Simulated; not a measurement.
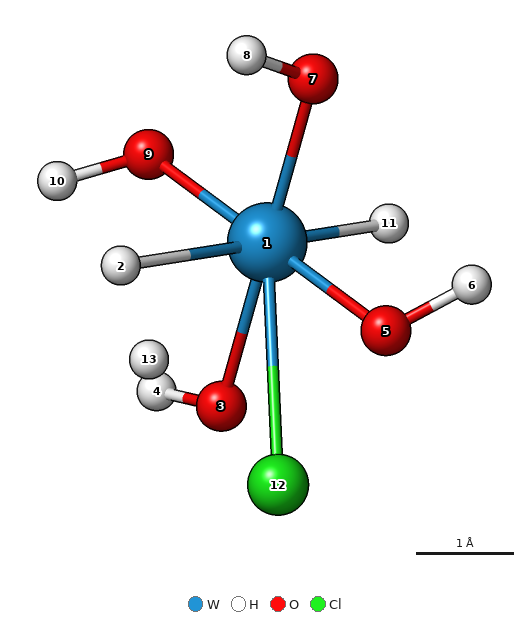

Figure 1. The structure as given in the input (ball-and-stick view, seen at a tilt; atoms are numbered from 1 in the order of the input). Sticks mark near contacts. Bond lengths as drawn: Cl–W 2.69 Å, H–O 1.01 Å, H–W 1.72 to 2.07 Å and O–W 1.94 Å.

Run report: WH7ClO4, geometry relaxation (part 1 of 2)

- system: WH7ClO4
- method: RKS PBE/def2-SVP

The input holds or restrains some coordinates. It belongs to a series of runs on one base structure; here: pulled along the bonds that form and break, towards end A. Figures and captions count atoms from 1; the log counts them from 0 in places.

Input file
```yaml
crystal:
  periodic: [false, false, false]
  atoms:
    - { symbol: W, position_ang: [0.0, 0.0, 0.0] }
    - { symbol: H, position_ang: [0.0, 0.0, 2.07] }
    - { symbol: O, position_ang: [1.94, 0.0, 0.0] }
    - { symbol: H, position_ang: [2.2771, -0.9519, -0.0197] }
    - { symbol: O, position_ang: [0.0, 1.94, 0.0] }
    - { symbol: H, position_ang: [-0.6343, 2.2771, -0.71] }
    - { symbol: O, position_ang: [-1.94, 0.0, 0.0] }
    - { symbol: H, position_ang: [-2.2771, -0.1263, 0.9437] }
    - { symbol: O, position_ang: [0.0, -1.94, 0.0] }
    - { symbol: H, position_ang: [0.3816, -2.2771, 0.8723] }
    - { symbol: H, position_ang: [0.0, 0.0, -1.72] }
    - { symbol: Cl, position_ang: [1.7678, 1.8416, 0.8482] }
    - { symbol: H, position_ang: [0.7133, 0.743, 2.0759] }
basis:
  gaussian: { orbitals: def2-SVP }
hamiltonian:
  xc: pbe
relax:
  f_tol: 0.15
  max_steps: 25
  restrain:
    - { distance: [0, 11], at: 3.59, k: 30.0 }
    - { distance: [12, 1], at: 1.86, k: 30.0 }
    - { distance: [0, 1], at: 1.72, k: 30.0 }
    - { distance: [12, 11], at: 1.37, k: 30.0 }
output:
  orbitals: {}
```

Machine: 4 threads of Arm Neoverse V2, 24 GiB of memory available, shared host.

Launch command:
```bash
dft run input.yaml --threads 4 --pin off --max-ram 5120MiB --backend cpu --events-out ev --progress --plain --runs-dir out
```

Log
```
The last accepted step is kept in [file] (removed where the run ends without a failure and the disk answers)
Engine: dft, aarch64-unknown-linux-gnu
Functional definition: PBE
  parameter kappa = 0.804
  parameter beta = 0.06672455060314922
  exchange = pbe_x(kappa = kappa, mu = beta*pi^2/3)
  correlation = pbe_c(beta = beta)
1480 factors; their error is unknown
mean field evaluation 1: about -22599.7084 eV, gradient 1.1e2 eV
mean field evaluation 2: about -22256.4528 eV, gradient 3.6e2 eV
mean field evaluation 4: about -22546.1311 eV, gradient 1.6e2 eV
mean field evaluation 8: about -22614.6162 eV, gradient 6.1e1 eV
mean field evaluation 16: about -22623.8485 eV, gradient 7.6e-5 eV
mean field evaluation 32: about -22622.4086 eV, gradient 4.1e0 eV
mean field -22623.84853778 eV, -831.4110987681 hartree, gradient 1.7e-5 eV, S^2 0.000000; 4 other end points of the search recorded, 0 dependent functions left out
the calculation of the forces begins
reference -22623.84861162 eV, -831.4111014816 hartree; 35, 35 occupied and 106, 106 virtual orbitals, 1480 factors
relax step   1: F+E_penalty+E_count = -22623.84853778 eV  Δ(F+E_penalty+E_count) = +0.000e0 eV  max|allowed force component| = 6.049e0 eV/Å  E_restraint = 29.47333554 eV  max|allowed force component, restraints' pulls added| = 2.639e1 eV/Å  Δτ_max = 0.0000 Å  (175 SCF iters, accepted)
  distance W 0 - Cl 11 = 2.6900 Å
  distance H 12 - H 1 = 1.0300 Å
  distance W 0 - H 1 = 2.0700 Å
  distance H 12 - Cl 11 = 1.9561 Å
these checks for a lower state are left out or cut short: starts, cluster_reference, orbital_swaps, neighbouring_geometries, increment
1480 factors; their error is unknown
mean field -22624.73624563 eV, -831.4437214297 hartree, gradient 9.5e-6 eV, S^2 0.000000; 0 other end points of the search recorded, 0 dependent functions left out
[... from here on the field's lines of each further geometry are left out, up to the last ...]
relax step   2: F+E_penalty+E_count = -22624.73624563 eV  Δ(F+E_penalty+E_count) = -8.877e-1 eV  max|allowed force component| = 5.068e0 eV/Å  E_restraint = 14.36920076 eV  max|allowed force component, restraints' pulls added| = 1.858e1 eV/Å  Δτ_max = 0.1949 Å  (50 SCF iters, accepted)
relax step   3: F+E_penalty+E_count = -22625.69696796 eV  Δ(F+E_penalty+E_count) = -9.607e-1 eV  max|allowed force component| = 4.344e0 eV/Å  E_restraint = 4.97246632 eV  max|allowed force component, restraints' pulls added| = 1.219e1 eV/Å  Δτ_max = 0.1988 Å  (57 SCF iters, accepted)
relax step   4: F+E_penalty+E_count = -22626.85785962 eV  Δ(F+E_penalty+E_count) = -1.161e0 eV  max|allowed force component| = 3.823e0 eV/Å  E_restraint = 1.03478582 eV  max|allowed force component, restraints' pulls added| = 6.211e0 eV/Å  Δτ_max = 0.1949 Å  (56 SCF iters, accepted)
relax step   5: F+E_penalty+E_count = -22627.96093876 eV  Δ(F+E_penalty+E_count) = -1.103e0 eV  max|allowed force component| = 2.220e0 eV/Å  E_restraint = 0.10213658 eV  max|allowed force component, restraints' pulls added| = 2.024e0 eV/Å  Δτ_max = 0.1949 Å  (48 SCF iters, accepted)
relax step   6: F+E_penalty+E_count = -22628.70802692 eV  Δ(F+E_penalty+E_count) = -7.471e-1 eV  max|allowed force component| = 2.306e0 eV/Å  E_restraint = 0.09792868 eV  max|allowed force component, restraints' pulls added| = 8.960e-1 eV/Å  Δτ_max = 0.1948 Å  (46 SCF iters, accepted)
relax step   7: F+E_penalty+E_count = -22629.01418924 eV  Δ(F+E_penalty+E_count) = -3.062e-1 eV  max|allowed force component| = 1.727e0 eV/Å  E_restraint = 0.08337367 eV  max|allowed force component, restraints' pulls added| = 9.334e-1 eV/Å  Δτ_max = 0.2000 Å  (40 SCF iters, accepted)
relax step   8: F+E_penalty+E_count = -22629.25397874 eV  Δ(F+E_penalty+E_count) = -2.398e-1 eV  max|allowed force component| = 1.220e0 eV/Å  E_restraint = 0.04577009 eV  max|allowed force component, restraints' pulls added| = 1.141e0 eV/Å  Δτ_max = 0.1952 Å  (39 SCF iters, accepted)
relax step   9: F+E_penalty+E_count = -22629.50056587 eV  Δ(F+E_penalty+E_count) = -2.466e-1 eV  max|allowed force component| = 1.470e0 eV/Å  E_restraint = 0.02420247 eV  max|allowed force component, restraints' pulls added| = 1.265e0 eV/Å  Δτ_max = 0.2000 Å  (39 SCF iters, accepted)
relax step  10: F+E_penalty+E_count = -22629.71967452 eV  Δ(F+E_penalty+E_count) = -2.191e-1 eV  max|allowed force component| = 1.193e0 eV/Å  E_restraint = 0.03366810 eV  max|allowed force component, restraints' pulls added| = 1.193e0 eV/Å  Δτ_max = 0.1981 Å  (40 SCF iters, accepted)
relax step  11: F+E_penalty+E_count = -22629.88999587 eV  Δ(F+E_penalty+E_count) = -1.703e-1 eV  max|allowed force component| = 7.912e-1 eV/Å  E_restraint = 0.02540868 eV  max|allowed force component, restraints' pulls added| = 6.990e-1 eV/Å  Δτ_max = 0.2000 Å  (39 SCF iters, accepted)
relax step  12: F+E_penalty+E_count = -22629.96252913 eV  Δ(F+E_penalty+E_count) = -7.253e-2 eV  max|allowed force component| = 1.194e0 eV/Å  E_restraint = 0.00775181 eV  max|allowed force component, restraints' pulls added| = 1.226e0 eV/Å  Δτ_max = 0.1950 Å  (39 SCF iters, accepted)
relax step  13: F+E_penalty+E_count = -22630.04060164 eV  Δ(F+E_penalty+E_count) = -7.807e-2 eV  max|allowed force component| = 1.205e0 eV/Å  E_restraint = 0.00774315 eV  max|allowed force component, restraints' pulls added| = 1.277e0 eV/Å  Δτ_max = 0.1949 Å  (40 SCF iters, accepted)
relax step  14: F+E_penalty+E_count = -22630.12265060 eV  Δ(F+E_penalty+E_count) = -8.205e-2 eV  max|allowed force component| = 7.952e-1 eV/Å  E_restraint = 0.01426558 eV  max|allowed force component, restraints' pulls added| = 3.975e-1 eV/Å  Δτ_max = 0.1926 Å  (33 SCF iters, accepted)
relax step  15: F+E_penalty+E_count = -22630.18515038 eV  Δ(F+E_penalty+E_count) = -6.250e-2 eV  max|allowed force component| = 8.761e-1 eV/Å  E_restraint = 0.01141924 eV  max|allowed force component, restraints' pulls added| = 3.196e-1 eV/Å  Δτ_max = 0.2000 Å  (39 SCF iters, accepted)
relax step  16: F+E_penalty+E_count = -22630.21880537 eV  Δ(F+E_penalty+E_count) = -3.365e-2 eV  max|allowed force component| = 1.030e0 eV/Å  E_restraint = 0.00765890 eV  max|allowed force component, restraints' pulls added| = 7.005e-1 eV/Å  Δτ_max = 0.1940 Å  (39 SCF iters, accepted)
relax step  17: F+E_penalty+E_count = -22630.24314818 eV  Δ(F+E_penalty+E_count) = -2.434e-2 eV  max|allowed force component| = 9.902e-1 eV/Å  E_restraint = 0.00703889 eV  max|allowed force component, restraints' pulls added| = 6.680e-1 eV/Å  Δτ_max = 0.1929 Å  (33 SCF iters, accepted)
relax step  18: F+E_penalty+E_count = -22630.27565574 eV  Δ(F+E_penalty+E_count) = -3.251e-2 eV  max|allowed force component| = 8.671e-1 eV/Å  E_restraint = 0.00857402 eV  max|allowed force component, restraints' pulls added| = 4.486e-1 eV/Å  Δτ_max = 0.1910 Å  (41 SCF iters, accepted)
relax step  19: F+E_penalty+E_count = -22630.29172177 eV  Δ(F+E_penalty+E_count) = -1.607e-2 eV  max|allowed force component| = 7.643e-1 eV/Å  E_restraint = 0.00933819 eV  max|allowed force component, restraints' pulls added| = 2.569e-1 eV/Å  Δτ_max = 0.1375 Å  (33 SCF iters, accepted)
the calculation of the forces begins
reference -22630.29947548 eV, -831.6481663560 hartree; 35, 35 occupied and 106, 106 virtual orbitals, 1480 factors
relax step  20: F+E_penalty+E_count = -22630.29940479 eV  Δ(F+E_penalty+E_count) = -7.683e-3 eV  max|allowed force component| = 6.474e-1 eV/Å  E_restraint = 0.01279485 eV  max|allowed force component, restraints' pulls added| = 1.319e-1 eV/Å  Δτ_max = 0.0418 Å  (34 SCF iters, accepted)
  distance W 0 - Cl 11 = 3.5913 Å
  distance H 12 - H 1 = 1.8518 Å
  distance W 0 - H 1 = 1.7290 Å
  distance H 12 - Cl 11 = 1.3435 Å
1480 factors; their error is unknown
mean field evaluation 224: about -22630.2994 eV, gradient 3.1e-3 eV
```

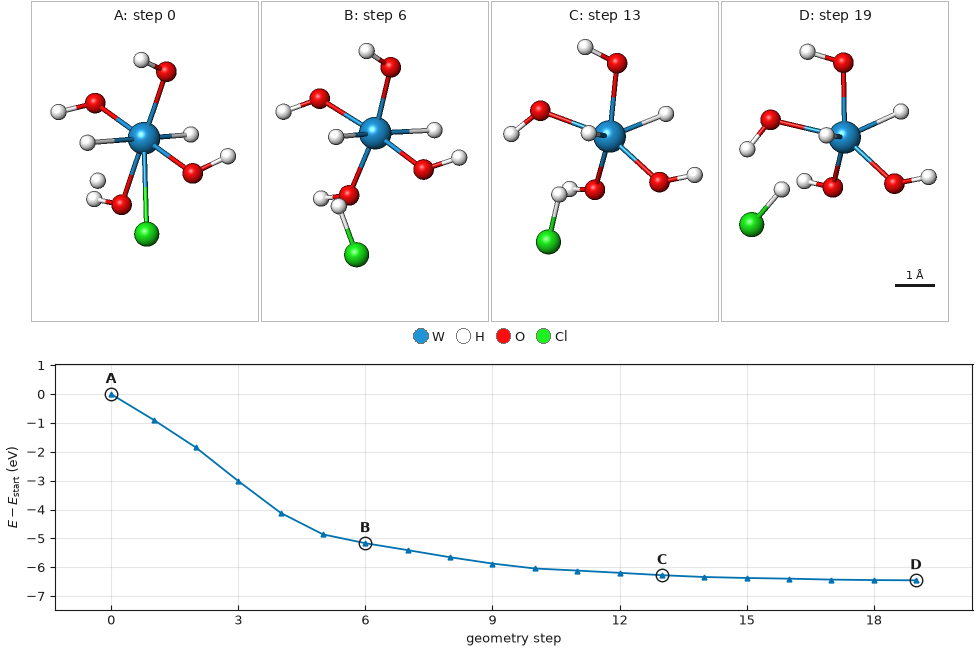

Figure 2. Frames of the restrained relaxation (ball-and-stick view, seen at a tilt) above the curves, on which the letters mark them (the first geometry is step 0 here and step 1 in the log).

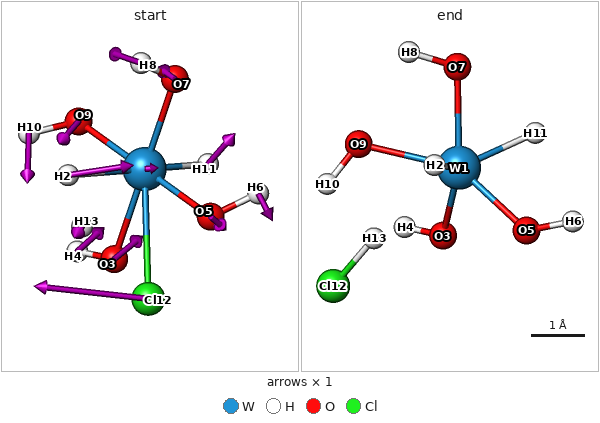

Figure 3. Before (left) and after (right) the restrained relaxation, at one scale (ball-and-stick view, seen at a tilt). The pink arrows give the displacements, at true length. The energy falls by 6.451 eV in 19 geometry steps. The largest force component goes from 6 to 0.65 eV/Å. The largest move after the best rigid fit is that of Cl12, 2.24 Å. Largest moves by element: Cl 2.24 Å, H 1.29 Å, O 1.05 Å, W 0.28 Å. Among the contacts that change: W1–Cl12 2.690 → 3.591 Å, Cl12–H13 1.956 → 1.343 Å, W1–H2 2.070 → 1.729 Å, W1–O9 1.940 → 1.979 Å. New bonds form: Cl12–H13 (1.96 → 1.34 Å). Bonds break: W1–Cl12 (2.69 → 3.59 Å). Among the angles that change: H2–W1–H11 180.0° → 124.9°, O3–W1–O7 180.0° → 136.9°, H2–W1–O3 90.0° → 132.2°. (Atoms are counted from 1 in the order of the input.)

```
mean field -22630.29940479 eV, -831.6481637581 hartree, gradient 1.4e-5 eV, S^2 0.000000; 1 other end points of the search recorded, 0 dependent functions left out
the calculation of the forces begins
reference -22630.29947548 eV, -831.6481663560 hartree; 35, 35 occupied and 106, 106 virtual orbitals, 1480 factors
Total energy: -22630.29947548 eV, -831.6481663560 hartree
Atom 0 at    -0.113006     0.129089    -0.190617 Å, force    -0.082829    -0.111275    -0.362296 eV/Å
Atom 1 at    -0.589147     0.929973     1.265810 Å, force     0.051511     0.109572     0.306016 eV/Å
Atom 2 at     1.601121    -0.379050    -0.878797 Å, force     0.060957    -0.089653     0.003617 eV/Å
Atom 3 at     1.892187    -1.304748    -0.753548 Å, force    -0.040167     0.087316    -0.011051 eV/Å
Atom 4 at     0.311855     1.924591    -0.650415 Å, force    -0.029738     0.022772    -0.036932 eV/Å
Atom 5 at    -0.236706     2.621062    -1.054278 Å, force     0.033186    -0.018413     0.004828 eV/Å
Atom 6 at    -1.868765    -0.654414    -0.067086 Å, force    -0.024217    -0.067931     0.088889 eV/Å
Atom 7 at    -1.914272    -1.193690     0.757060 Å, force     0.008472     0.044544    -0.078033 eV/Å
Atom 8 at     0.157629    -1.398053     1.038888 Å, force     0.032199     0.012508     0.022447 eV/Å
Atom 9 at     0.946544    -1.286367     1.613357 Å, force    -0.034490    -0.005633    -0.011976 eV/Å
Atom 10 at    -0.920212     0.270689    -1.699328 Å, force     0.017596     0.012746     0.015777 eV/Å
Atom 11 at     2.106461     0.695302     2.575449 Å, force    -0.639903     0.316627     0.049759 eV/Å
Atom 12 at     0.854711     1.152015     2.403905 Å, force     0.647422    -0.313180     0.008955 eV/Å
Dipole moment:     0.021434     0.082041     0.157994 e Å
```

Trajectory as extended XYZ (Å, eV, eV/Å), 20 frames, from step=1 to step=20
```
13
Properties=species:S:1:pos:R:3:forces:R:3 step=1 energy=-22623.84854
W     0.0000    0.0000    0.0000   -0.0848   0.4792  -0.6982
H     0.0000    0.0000    2.0700    1.5503   1.5059   0.6873
O     1.9400    0.0000    0.0000    1.6643  -6.0015  -2.3037
H     2.2771   -0.9519   -0.0197    0.0319   0.4505  -0.4509
O     0.0000    1.9400    0.0000   -6.0493   1.2459  -4.1517
H    -0.6343    2.2771   -0.7100   -0.1790   0.1255   0.3223
O    -1.9400    0.0000    0.0000   -0.1357   0.0865   1.6895
H    -2.2771   -0.1263    0.9437   -0.0888  -0.0494  -1.3038
O     0.0000   -1.9400    0.0000    0.7262  -0.1663   1.8751
H     0.3816   -2.2771    0.8723   -0.4691  -0.1326  -1.2157
H     0.0000    0.0000   -1.7200   -0.0066   0.1403   0.1402
Cl    1.7678    1.8416    0.8482    4.6085   3.7645   5.8061
H     0.7133    0.7430    2.0759   -1.5679  -1.4485  -0.3966
13
Properties=species:S:1:pos:R:3:forces:R:3 step=2 energy=-22624.73625
W    -0.0764   -0.0767    0.0106    2.4201   3.0128  -0.9871
H    -0.0736   -0.0776    2.0044    1.0980   1.0475   0.4130
O     1.9356   -0.0257   -0.0077   -0.7003  -3.7001  -1.4161
H     2.2800   -0.9565   -0.0250    0.1385   0.1473  -0.3612
O    -0.0224    1.9330   -0.0158   -3.7715  -0.8363  -2.6214
H    -0.6409    2.2805   -0.7129   -0.2562   0.0611   0.1322
O    -1.9527   -0.0001    0.0079   -0.9535  -0.0865   0.9862
H    -2.2807   -0.1277    0.9392   -0.3702  -0.0354  -0.6607
O     0.0014   -1.9534    0.0092    0.4446  -1.0458   1.2821
H     0.3805   -2.2807    0.8686   -0.2784  -0.4019  -0.6394
H    -0.0007    0.0005   -1.7181   -0.1427   0.0116  -0.0848
Cl    1.8383    1.9142    0.9886    2.6552   1.9165   5.0680
H     0.8399    0.8765    2.0113   -0.2836  -0.0909  -1.1109
13
Properties=species:S:1:pos:R:3:forces:R:3 step=3 energy=-22625.69697
W    -0.1393   -0.1373    0.0099    3.7281   4.1399  -1.4781
H    -0.1380   -0.1462    1.9301    0.5414   0.6001   0.2889
O     1.9108   -0.0504   -0.0174   -1.8704  -1.9794  -0.7551
H     2.2816   -0.9569   -0.0284    0.2340  -0.1968  -0.2473
O    -0.0468    1.9087   -0.0325   -1.9002  -2.0489  -1.3844
H    -0.6456    2.2800   -0.7137   -0.4574   0.1033  -0.0368
O    -1.9707   -0.0030    0.0134   -1.7327  -0.2629   0.4315
H    -2.2881   -0.1277    0.9369   -0.5972  -0.0148  -0.1070
O     0.0041   -1.9717    0.0182    0.0854  -1.5977   0.7299
H     0.3792   -2.2887    0.8672   -0.0026  -0.6447  -0.0633
H    -0.0040   -0.0007   -1.7223   -0.1397   0.1173  -0.3094
Cl    1.9143    1.9840    1.1410    0.8826   0.3778   4.3442
H     0.9710    1.0161    1.9580    1.2287   1.4069  -1.4131
13
Properties=species:S:1:pos:R:3:forces:R:3 step=4 energy=-22626.85786
W    -0.1766   -0.1712   -0.0094    3.6340   3.8228  -2.0192
H    -0.1643   -0.1697    1.8356    0.3610   0.5746   0.6460
O     1.8647   -0.0754   -0.0254   -2.0403  -1.1515  -0.3059
H     2.2835   -0.9594   -0.0321    0.1815  -0.0807  -0.1325
O    -0.0661    1.8594   -0.0524   -0.8139  -2.2995  -0.7585
H    -0.6553    2.2778   -0.7109   -0.3008   0.1007   0.1030
O    -2.0038   -0.0138    0.0169   -1.6533  -0.4472   0.2568
H    -2.3059   -0.1270    0.9413   -0.6972   0.0154   0.1306
O     0.0010   -2.0003    0.0301   -0.1958  -1.4200   0.4529
H     0.3824   -2.3072    0.8724    0.1701  -0.7190   0.1752
H    -0.0072    0.0046   -1.7363   -0.1158   0.2274  -0.5193
Cl    1.9912    2.0537    1.3060    0.0885  -0.1136   2.8821
H     1.0847    1.1349    1.9246    1.3819   1.4907  -0.9114
13
Properties=species:S:1:pos:R:3:forces:R:3 step=5 energy=-22627.96094
W    -0.1728   -0.1676   -0.0565    1.9071   1.7771  -2.2196
H    -0.1396   -0.1197    1.7333    0.2793   0.6459   1.1032
O     1.8001   -0.1106   -0.0318   -1.2080  -0.8798  -0.0823
H     2.2839   -0.9639   -0.0383    0.0643   0.1959  -0.0189
O    -0.0731    1.7837   -0.0867   -0.5068  -1.0500  -0.5565
H    -0.6702    2.2734   -0.6946    0.0802  -0.0208   0.3402
O    -2.0393   -0.0506    0.0256   -0.5246  -0.5067   0.4944
H    -2.3438   -0.1256    0.9541   -0.6084  -0.0161  -0.0643
O    -0.0198   -2.0297    0.0564   -0.2199  -0.5935   0.6008
H     0.3949   -2.3454    0.8823    0.0938  -0.5994  -0.0557
H    -0.0140    0.0260   -1.7847   -0.1467   0.2451  -0.6835
Cl    2.0637    2.1249    1.4723   -0.0619  -0.1179   1.5439
H     1.1583    1.2114    1.9289    0.8515   0.9201  -0.4016
13
Properties=species:S:1:pos:R:3:forces:R:3 step=6 energy=-22628.70803
W    -0.1140   -0.1334   -0.1175   -0.0883  -0.7088  -2.3064
H    -0.1448    0.0176    1.6445    0.1196   0.6193   0.9490
O     1.7822   -0.1912   -0.0491   -0.4185  -0.4097  -0.0982
H     2.3024   -1.0159   -0.0285    0.1751   0.0550   0.1270
O    -0.0584    1.7569   -0.1515   -0.3946   0.3712  -0.2932
H    -0.7072    2.2996   -0.6522    0.2988  -0.0839   0.2660
O    -2.0230   -0.1373    0.0644    0.5516  -0.0666   0.5099
H    -2.3988   -0.1723    0.9715   -0.2737  -0.1839  -0.4204
O    -0.0858   -2.0404    0.1439    0.3294   0.2070   0.8452
H     0.4340   -2.4249    0.8905   -0.2811  -0.2036  -0.5972
H    -0.0674    0.1036   -1.9552   -0.4117  -0.0135   0.3783
Cl    2.1137    2.1723    1.6168   -0.0080  -0.0588   0.8551
H     1.1954    1.2718    1.9829    0.4013   0.4763  -0.2150
```

Cost: the PBE/def2-SVP relaxation behind this (13 atoms in its input) took 56 s of wall time on 4 threads of Arm Neoverse V2. The machine was shared with other jobs. The program was a development build.
